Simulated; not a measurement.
A series of calculations on CH$_{5}$NOSi

**1. Relaxation**

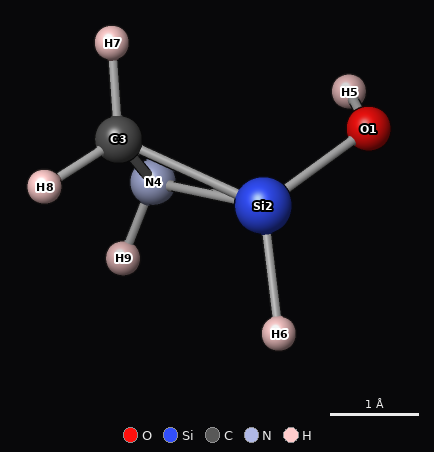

CH5NOSi, before the relaxation. The picture is a ball-and-stick view, seen at a tilt.

The run was meant to prepare an end point of a later path (torsion) calculation, from a guessed geometry; whether the relaxed structure still is that end point isn't judged here.

Theory: RKS LDA/def2-SVP.

The input:
```yaml
crystal:
  periodic: [false, false, false]
  atoms:
    - { symbol: O, position_ang: [-1.7321, -0.328, 0.9065] }
    - { symbol: Si, position_ang: [-0.802, 0.2583, -0.3081] }
    - { symbol: C, position_ang: [0.9144, 0.6836, 0.0896] }
    - { symbol: "N", position_ang: [0.6425, -0.6916, -0.0232] }
    - { symbol: H, position_ang: [-1.333, -0.9436, 1.4404] }
    - { symbol: H, position_ang: [-1.1964, -0.1435, -1.6655] }
    - { symbol: H, position_ang: [1.1436, 1.066, 1.1039] }
    - { symbol: H, position_ang: [1.5769, 1.1362, -0.6949] }
    - { symbol: H, position_ang: [0.8745, -1.0839, -0.866] }
basis:
  gaussian: { orbitals: def2-SVP }
hamiltonian:
  xc: lda
relax:
  f_tol: 0.015
  max_steps: 40
output:
  orbitals: {}
```

Command:
```bash
dft run input.yaml --threads 1 --pin off --max-ram 2048MiB --backend cpu --events-out ev --progress --plain --runs-dir out
```

What does the optimiser find from here?

Over 10 geometry steps the energy falls by 23.2 kcal/mol. Largest force component: 3.5 eV/Å at the start, 0.0083 eV/Å at the end. The atom that moves furthest after the best rigid fit is H9 (0.65 Å). By element the largest moves are H 0.65 Å, Si 0.29 Å, O 0.25 Å, N 0.23 Å, C 0.05 Å. Among the contacts that change: C3–N4 1.406 → 1.477 Å, O1–H5 0.907 → 0.975 Å, N4–H9 0.958 → 1.023 Å, Si2–N4 1.752 → 1.695 Å. Bond angles that change, for instance: Si2–N4–H9 106.2° → 144.3°, O1–Si2–N4 98.8° → 120.2°, N4–Si2–H6 102.9° → 124.1°. The run took 20 s on 1 thread of Arm Neoverse V2 (shared host), peak memory 0.14 GiB.

History of the run:

| step | E − E(0), kcal/mol | largest force component, eV/Å |
| --- | --- | --- |
| 0 | 0.00 | 3.4965 |
| 1 | -14.72 | 1.3584 |
| 2 | -18.91 | 0.7861 |
| 3 | -21.17 | 0.7576 |
| 4 | -21.84 | 0.7858 |
| 5 | -22.85 | 0.4705 |
| 6 | -22.93 | 0.4577 |
| 7 | -23.21 | 0.1034 |
| 8 | -23.23 | 0.1038 |
| 9 | -23.25 | 0.0224 |
| 10 | -23.25 | 0.0083 |

Final geometry:

```xyz
9

O    -1.9307   -0.4272    0.7839
Si   -0.7477   -0.0221   -0.2951
C     0.9258    0.6930    0.0400
N     0.7773   -0.7560   -0.2019
H    -1.6116   -0.7548    1.6451
H    -1.4699    0.2476   -1.5713
H     1.2871    0.9911    1.0496
H     1.4016    1.3097   -0.7580
H     1.4565   -1.3278   -0.7095
```

After the run, drawn alike:

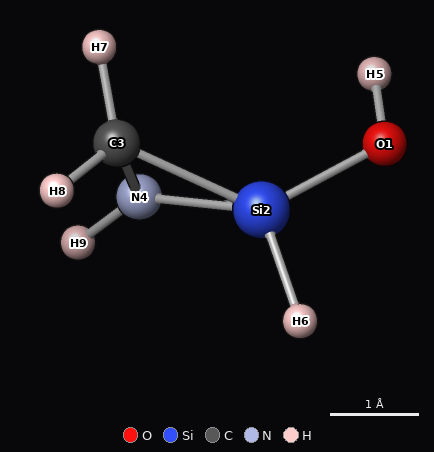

**2. Relaxation**

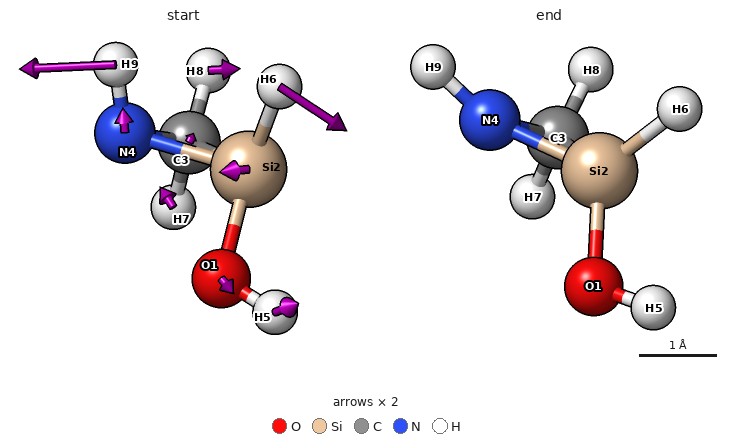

The structure of CH$_{5}$NOSi before (left) and after (right) a relaxation, at one scale. The purple arrows give the displacements, 2 times their true length.

Style: ball-and-stick. Shown from a free direction.

The run was meant to prepare an end point of a later path (torsion) calculation, from a guessed geometry; whether the relaxed structure still is that end point isn't judged here.

Method: RKS LDA/def2-SVP.

The input:
```yaml
crystal:
  periodic: [false, false, false]
  atoms:
    - { symbol: O, position_ang: [-1.7321, -0.328, 0.9065] }
    - { symbol: Si, position_ang: [-0.802, 0.2583, -0.3081] }
    - { symbol: C, position_ang: [-1.57396, 0.42834, -1.93912] }
    - { symbol: "N", position_ang: [-1.94117, 1.40067, -0.99173] }
    - { symbol: H, position_ang: [-1.333, -0.9436, 1.4404] }
    - { symbol: H, position_ang: [0.31753, 1.11719, 0.10237] }
    - { symbol: H, position_ang: [-2.35385, -0.3012, -2.23429] }
    - { symbol: H, position_ang: [-0.96513, 0.77714, -2.81483] }
    - { symbol: H, position_ang: [-1.47358, 2.23397, -1.06251] }
basis:
  gaussian: { orbitals: def2-SVP }
hamiltonian:
  xc: lda
relax:
  f_tol: 0.015
  max_steps: 40
output:
  orbitals: {}
```

Command:
```bash
dft run input.yaml --threads 1 --pin off --max-ram 2048MiB --backend cpu --events-out ev --progress --plain --runs-dir out
```

Q: What changed between the two?

A: The atom that moves furthest after the best rigid fit is H9 (0.68 Å). Largest moves by element: H 0.68 Å, Si 0.22 Å, N 0.17 Å, O 0.14 Å, C 0.07 Å. Near-neighbour distances that change, for instance: Si2–N4 1.752 → 1.678 Å, O1–H5 0.907 → 0.974 Å, C3–N4 1.406 → 1.472 Å, N4–H9 0.958 → 1.021 Å. Among the angles between lasting bonds that change: Si2–N4–H9 106.2° → 150.5°, N4–Si2–H6 102.9° → 122.7°, O1–Si2–N4 98.8° → 117.2°. After 14 accepted moves (16 points after the start) the energy has fallen by 86.4 kJ/mol. The largest force component goes from 3.4 to 0.011 eV/Å. The line search rejected the trial steps at points 7, 11 of the run, counted from 0.

**3. Path**

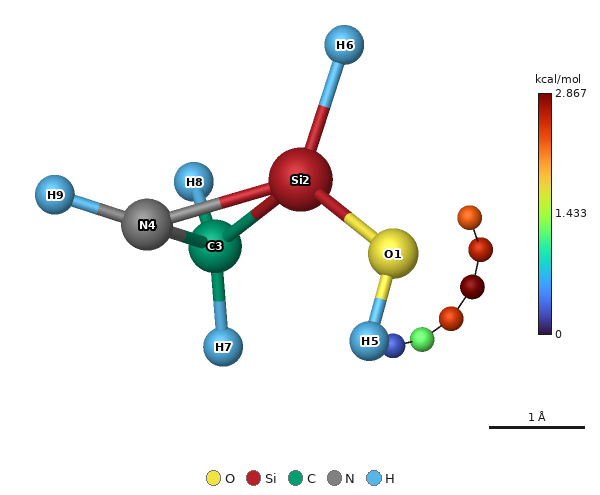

A nudged-elastic-band calculation for CH5NOSi. Images are numbered from 0 (start) to 6 (end). The start is drawn whole; smaller spheres mark the moving atoms (H) in the later images, joined by lines and coloured by the energy of the image relative to the start. A ball-and-stick model, seen from a free direction.

The calculation used RKS LDA/def2-SVP. Run with 5 movable images; climbing image; force threshold 0.05 eV/Å; iteration limit 60; starting path by image-dependent pair potential.

Question: What moves, how far, and at what cost in energy?

Answer: The motion is a rotation about the O1–Si2 bond by about 170°. No bond forms or breaks between the ends. Bond angles that change up to the highest image, for instance: O1–Si2–H6 104.9° → 110.7°, Si2–N4–H9 144.3° → 138.8°. The highest point, image 4, lies 2.87 kcal/mol above the start and 0.59 kcal/mol above the end; the end is at +2.28 kcal/mol relative to the start. The band is converged. At the top, the vibrational analysis gives one imaginary mode (222i cm⁻¹), as a transition state must have.
